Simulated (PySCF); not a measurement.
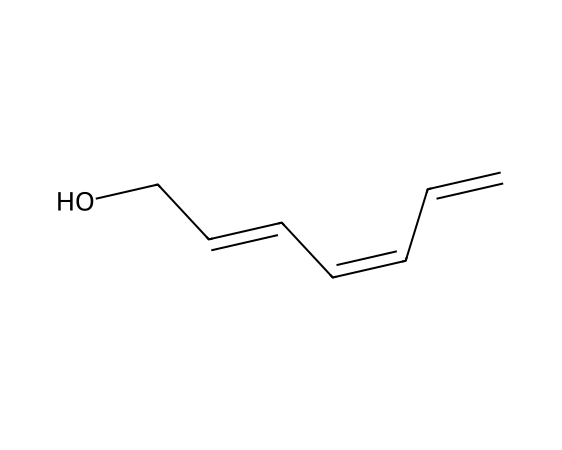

Skeletal drawing of a molecule.

**Transcribe the drawing into SMILES.**

C=C/C=C\C=C\CO

**What is the molecular formula?**

C7H10O.

**An optimisation with GFN2-xTB gave a structure of which point group?**

C1. Other conformers may differ.

More results for the same structure follow; atom numbers are the same in all pictures, views and colours differ. The computed structure is the end point of a GFN2-xTB optimisation. No frequency run is at hand to confirm it as a minimum.

**Geometry**

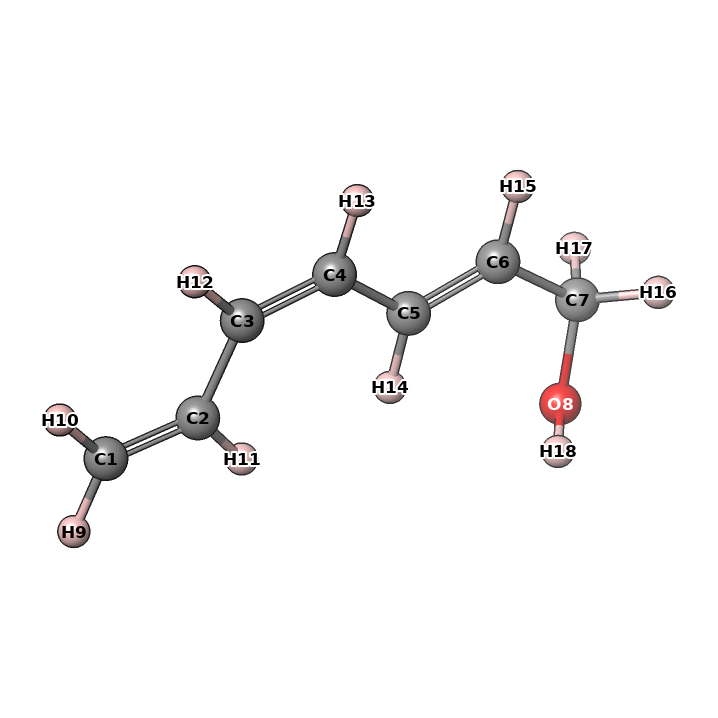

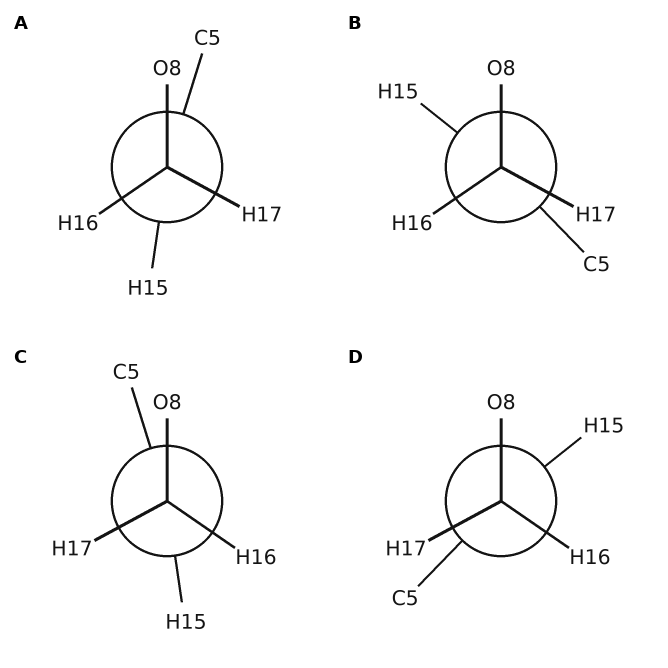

Atoms fade into the background with distance from the viewer. Bonds that would overlap in a projection are set slightly apart. No frequency run is at hand to confirm it as a minimum.

**Which Newman projection shows the view along C7–C6, with C7 in front?**

C. The torsion angle O8–C7–C6–C5 is −9°, synperiplanar (eclipsed).

**Polarisability**

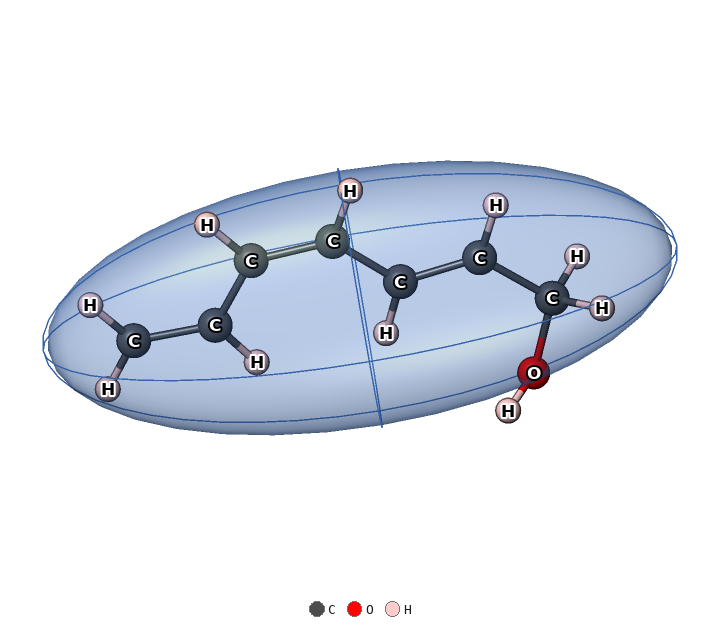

The ellipsoid shows the static dipole polarisability: its half-axes are proportional to the principal values. No frequency run is at hand to confirm it as a minimum. Computed with PBE0/def2-SVPD (PySCF 2.14.0).

**Give the principal values, the mean and the anisotropy.**

Principal values 60.4, 82.2, 183.1 bohr³; mean 108.6 bohr³ (16.09 Å³); anisotropy 113.4 bohr³, so the longest axis is 3.03 times the shortest.

**Quadrupole coupling**

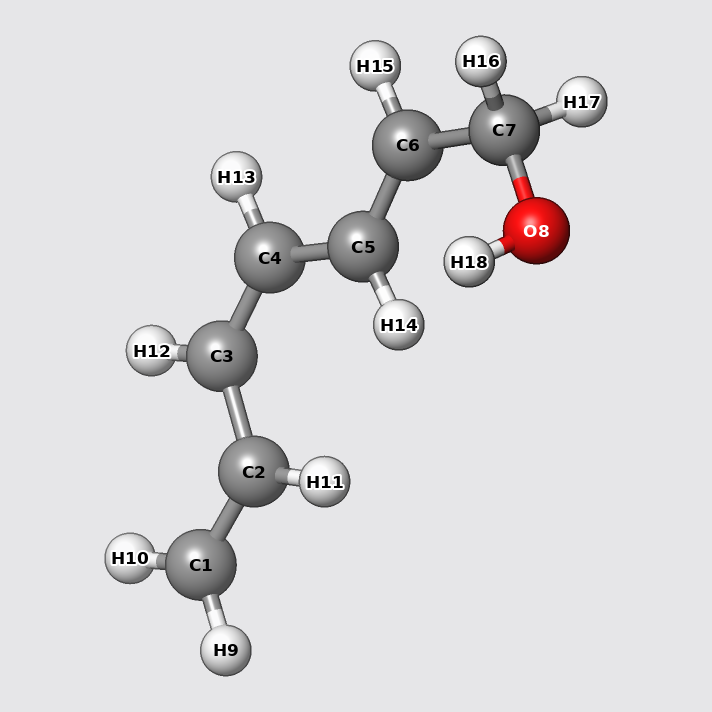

No frequency run is at hand to confirm it as a minimum. Electric field gradients from the ground-state density, PBE0/pcSseg-1 (PySCF 2.14.0), non-relativistic apart from any core potentials.

Give the largest field-gradient component, the quadrupole coupling constant and the asymmetry for 17O at O8 (Q = −25.6 mb), 2H at H9 (Q = 2.86 mb), 2H at H10 (Q = 2.86 mb).

```
atom  V_zz (a.u.)  e²qQ/h (MHz)     η
  O8       −1.948         11.72  0.93
  H9        0.338         0.227  0.05
 H10        0.335         0.225  0.06
```

**NMR shielding**

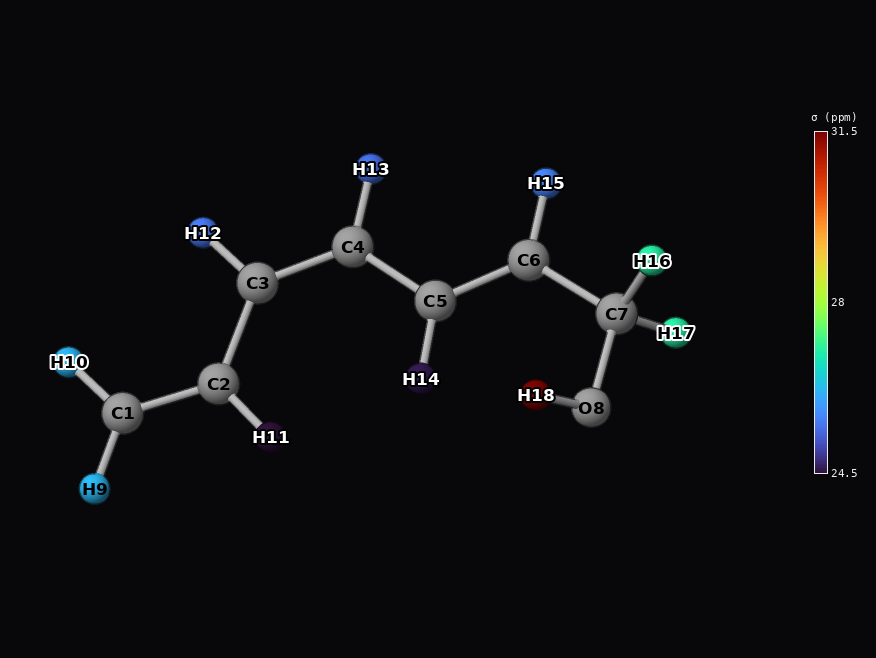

Atoms are coloured by their isotropic NMR shieldings (H only, the others grey). No frequency run is at hand to confirm it as a minimum. Method: GIAO PBE0/pcSseg-1 NMR shielding, non-relativistic, gas phase (PySCF 2.14.0).

**Which H atom is the most shielded (lowest chemical shift)?**

H18 (31.45 ppm).

**Which H atom is the least shielded (highest chemical shift)?**

H11 (24.51 ppm).

**How wide is the range of H shifts?**

6.94 ppm.

Give the isotropic NMR shieldings of the H atoms atom by atom.

| atom | σ (ppm) |
| --- | --- |
| H9 | 26.22 |
| H10 | 26.18 |
| H11 | 24.51 |
| H12 | 25.54 |
| H13 | 25.45 |
| H14 | 24.59 |
| H15 | 25.66 |
| H16 | 27.03 |
| H17 | 27.02 |
| H18 | 31.45 |

Wall time of the runs with 18 atoms in the input: PBE0/pcSseg-1 NMR shielding, 73 s; TDDFT PBE0/def2-SVPD, 1.8 min. They ran on one thread (processor not recorded). Each time covers all that its run computed.
